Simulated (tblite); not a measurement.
# C6H8ClNSi: frequency calculation

- system: C6H8ClNSi
- method: GFN2-xTB harmonic vibrations, gas phase (tblite 0.8.0)

It belongs to a series of runs on one base structure; here: F replaced by Cl.

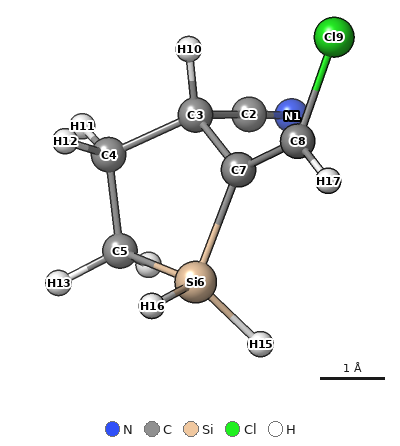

The structure as given in the input (ball-and-stick view, seen at a tilt; atoms are numbered from 1 in the order of the input).

**Input file**
```
{"job": {"kind": "ir", "xc": "GFN2-xTB", "basis": "xTB"}, "charge": 0, "multiplicity": 1}
N     -0.795193    -0.370932     2.867436
C     -0.262869    -0.566611     1.874684
C      0.392354    -0.790598     0.607131
C     -0.608614    -1.355281    -0.413455
C     -1.545542    -0.227832    -0.852045
Si    -0.416320     1.294607    -1.051407
C      0.883527     0.547828     0.102696
C      2.037639     1.082919     0.460724
Cl     3.157099     0.334754     1.548071
H      1.226233    -1.481477     0.777205
H     -1.162400    -2.193155     0.015835
H     -0.046503    -1.723269    -1.274591
H     -2.090874    -0.511463    -1.749777
H     -2.287490    -0.050364    -0.072070
H     -0.985373     2.539232    -0.542068
H      0.119888     1.444263    -2.406300
H      2.377440     2.039410     0.098020
```

The first line tells a small driver script what to run in tblite; the rest is the geometry in Å.

Hardware: 1 CPU thread, shared host.

Launch command:
```bash
OMP_NUM_THREADS=1 python <driver script> task.json out
```

**What the program printed**
```
mode    cm-1     km/mol
  1      37.8      1.68
  2      95.8      2.11
  3     120.9      2.01
  4     152.4      3.29
  5     182.2      1.26
  6     243.1      1.27
  7     284.0      1.89
  8     376.9      0.55
  9     396.3     11.55
 10     451.3      6.74
 11     479.3     48.47
 12     511.7     10.63
 13     569.8     17.97
 14     627.7    104.21
 15     646.6    144.69
 16     709.7     77.65
 17     720.5     28.99
 18     760.5     14.21
 19     772.6    234.80
 20     796.8     16.77
 21     806.5     97.63
 22     889.3      2.36
 23     957.0     10.81
 24     998.9      7.07
 25    1067.3     19.02
 26    1101.9      9.13
 27    1116.2     14.37
 28    1151.5      1.54
 29    1214.2     22.08
 30    1235.2     52.06
 31    1245.8      2.64
 32    1279.1      5.33
 33    1322.0      0.72
 34    1473.9      3.15
 35    1490.2      2.70
 36    1654.7    153.20
 37    2256.2    303.11
 38    2295.3    255.16
 39    2403.5    187.66
 40    2920.7     17.61
 41    2968.0     23.07
 42    2983.0     27.02
 43    2987.3     45.36
 44    3018.1     27.50
 45    3081.5      8.14
```

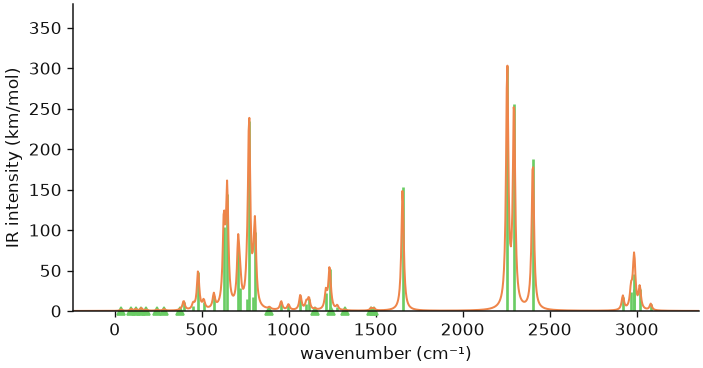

Harmonic infrared spectrum, unscaled: sticks (degenerate modes added up, dark ones marked on the axis) with a Lorentzian envelope of 16 cm⁻¹ full width, scaled to the tallest stick. 45 modes from 38 to 3082 cm⁻¹, none imaginary. The strongest line is at 2256 cm⁻¹ (303 km/mol).

**Key numbers**

| quantity | value |
| --- | --- |
| outcome | converged |
| total energy | −709.3351 eV |
| zero-point energy | 75.5570 kcal/mol |
| wall time | 1.4 s |
| peak memory | 0.18 GiB |

Hardware: one thread of Arm Neoverse N1. The machine was shared with other jobs.
